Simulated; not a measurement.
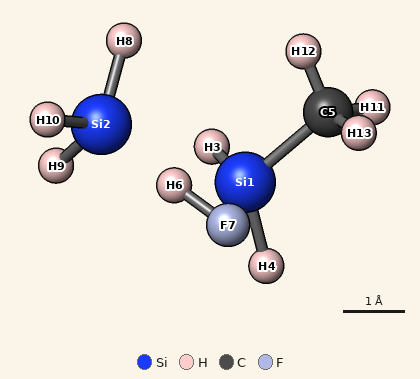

*The input geometry (ball-and-stick view, seen on its broad side; atoms are numbered from 1 in the order of the input).*

Bond lengths as drawn: C–H 1.10 Å, C–Si 1.87 Å, F–H 1.18 Å and H–Si 1.49 to 1.52 Å.

Frequency calculation of CH9FSi2

The run: frequency calculation of CH9FSi2. Method and program: RKS PBE0/def2-SVP.

It belongs to a series of runs on one base structure; here: vibrations at the highest image of the band. Figures and captions count atoms from 1; the log counts them from 0 in places.

### Input file
```yaml
crystal:
  periodic: [false, false, false]
  atoms:
    - { symbol: Si, position_ang: [0.152796, -0.874747, 0.198136] }
    - { symbol: Si, position_ang: [-0.490885, 1.470404, 1.159088] }
    - { symbol: H, position_ang: [-1.298834, -0.917939, 0.634375] }
    - { symbol: H, position_ang: [0.737968, -2.025314, 0.940135] }
    - { symbol: C, position_ang: [0.101666, -0.935856, -1.667502] }
    - { symbol: H, position_ang: [1.060358, 0.672808, 0.628741] }
    - { symbol: F, position_ang: [1.928213, -0.036418, 0.270514] }
    - { symbol: H, position_ang: [-1.573983, 1.687613, 0.154672] }
    - { symbol: H, position_ang: [-1.06144, 1.032206, 2.465783] }
    - { symbol: H, position_ang: [0.226545, 2.774101, 1.367304] }
    - { symbol: H, position_ang: [-0.442291, -1.838687, -1.987452] }
    - { symbol: H, position_ang: [-0.447701, -0.064565, -2.056118] }
    - { symbol: H, position_ang: [1.107587, -0.943608, -2.107575] }
basis:
  gaussian: { orbitals: def2-SVP }
hamiltonian:
  xc: pbe0
phonons: {}
```

Command:
```bash
dft run input.yaml --threads 2 --pin off --max-ram 3072MiB --backend cpu --events-out ev --progress --plain --runs-dir out
```

### Log
```
Engine: dft, x86_64-unknown-linux-gnu
Functional definition: PBE0
  parameter a = 0.25
  parameter kappa = 0.804
  parameter beta = 0.06672455060314922
  exchange = (1 - a)*pbe_x(kappa = kappa, mu = beta*pi^2/3) + a*exact_x
  correlation = pbe_c(beta = beta)
1150 factors; integrals over basis functions are off by at most 4.1e-4 eV
mean field evaluation 1: about -19631.1549 eV, gradient 4.5e1 eV
mean field evaluation 2: about -19628.7094 eV, gradient 5.7e1 eV
mean field evaluation 4: about -19635.5603 eV, gradient 2.6e0 eV
mean field evaluation 8: about -19635.5802 eV, gradient 6.7e-2 eV
mean field evaluation 16: about -19635.5802 eV, gradient 2.9e-5 eV
mean field -19635.58024748 eV, -721.5942646206 hartree, gradient 2.9e-5 eV, S^2 0.000000; 0 other end points of the search recorded, 0 dependent functions left out
the calculation of the forces begins
reference -19635.58027672 eV, -721.5942656950 hartree; 26, 26 occupied and 83, 83 virtual orbitals, 1150 factors
these checks for a lower state are left out or cut short: stability, starts, cluster_reference, orbital_swaps, neighbouring_geometries, increment
1150 factors; integrals over basis functions are off by at most 4.1e-4 eV
mean field -19635.58021818 eV, -721.5942635439 hartree, gradient 2.7e-6 eV, S^2 0.000000; 0 other end points of the search recorded, 0 dependent functions left out
[... from here on the field's lines of each further geometry are left out, up to the last ...]
the calculation of the forces begins
reference -19635.58027503 eV, -721.5942656331 hartree; 26, 26 occupied and 83, 83 virtual orbitals, 1150 factors
these checks for a lower state are left out or cut short: stability, starts, cluster_reference, orbital_swaps, neighbouring_geometries, increment
1150 factors; integrals over basis functions are off by at most 4.1e-4 eV
mean field evaluation 448: about -19635.5802 eV, gradient 1.3e-6 eV
mean field -19635.58019649 eV, -721.5942627468 hartree, gradient 1.3e-6 eV, S^2 0.000000; 0 other end points of the search recorded, 0 dependent functions left out
the calculation of the forces begins
reference -19635.58022573 eV, -721.5942638213 hartree; 26, 26 occupied and 83, 83 virtual orbitals, 1150 factors
WARN: phonons: modes at or below zero, which the zero-point energy, F, S and C_V leave out: 1, the lowest at -1097.02 cm⁻¹. A minimum has none, and a first-order saddle one
Total energy: -19635.58027672 eV, -721.5942656950 hartree
Atom 0 at     0.152796    -0.874747     0.198136 Å, force     0.017619     0.005933     0.000495 eV/Å
Atom 1 at    -0.490885     1.470404     1.159088 Å, force     0.015344     0.011774     0.011697 eV/Å
Atom 2 at    -1.298834    -0.917939     0.634375 Å, force     0.003915     0.003035    -0.001159 eV/Å
Atom 3 at     0.737968    -2.025314     0.940135 Å, force    -0.008600     0.004258     0.001476 eV/Å
Atom 4 at     0.101666    -0.935856    -1.667502 Å, force    -0.019202    -0.007329     0.001616 eV/Å
Atom 5 at     1.060358     0.672808     0.628741 Å, force    -0.032701    -0.031959     0.006619 eV/Å
Atom 6 at     1.928213    -0.036418     0.270514 Å, force     0.007567     0.025751    -0.020153 eV/Å
Atom 7 at    -1.573983     1.687613     0.154672 Å, force    -0.002366    -0.000241    -0.002855 eV/Å
Atom 8 at    -1.061440     1.032206     2.465783 Å, force    -0.003481    -0.003986     0.003379 eV/Å
Atom 9 at     0.226545     2.774101     1.367304 Å, force     0.001837    -0.006154    -0.001992 eV/Å
Atom 10 at    -0.442291    -1.838687    -1.987452 Å, force    -0.003980    -0.000151    -0.000527 eV/Å
Atom 11 at    -0.447701    -0.064565    -2.056118 Å, force     0.012830     0.000974    -0.008446 eV/Å
Atom 12 at     1.107587    -0.943608    -2.107575 Å, force     0.011217    -0.001904     0.009850 eV/Å
Dipole moment:    -0.157571    -0.030344    -0.158650 e Å
Vibrations: -1097.02 61.77 128.93 205.07 227.28 242.05 372.53 401.13 463.90 496.97 542.78 686.03 757.59 767.57 832.03 844.00 891.47 916.63 944.70 959.53 1047.10 1262.62 1420.29 1432.44 1540.31 2099.27 2190.86 2236.83 2250.28 2255.75 3065.22 3163.28 3194.96 cm⁻¹, zero-point energy 2.349572 eV
```

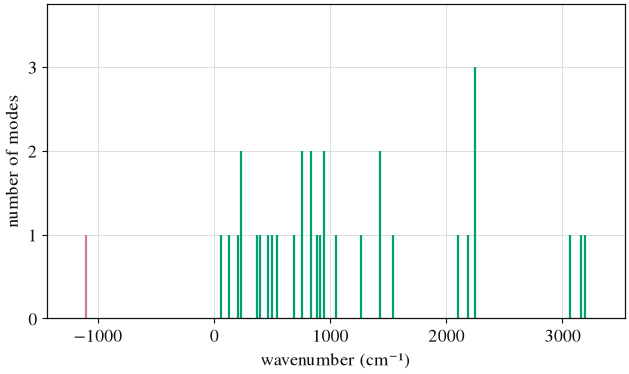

*Harmonic vibrational wavenumbers from the force constants; neighbouring modes closer than 20 cm⁻¹ are counted in one stick, and imaginary ones are drawn at negative wavenumbers.*

33 modes from 1097i to 3195 cm⁻¹, 1 imaginary beyond 8i (1097i cm⁻¹): a first-order saddle point, if the geometry is stationary.

### Key numbers

- outcome: converged
- total energy: −19635.5803 eV
- mean-field energy: −19635.5803 eV
- largest force (length of the vector): 0.046 eV/Å
- hardware: 2 threads of Intel Xeon (Sapphire Rapids), 16 GiB of memory available, shared host
- wall time: 2.2 min (CPU time 4.2 min)
- peak memory: 0.25 GiB
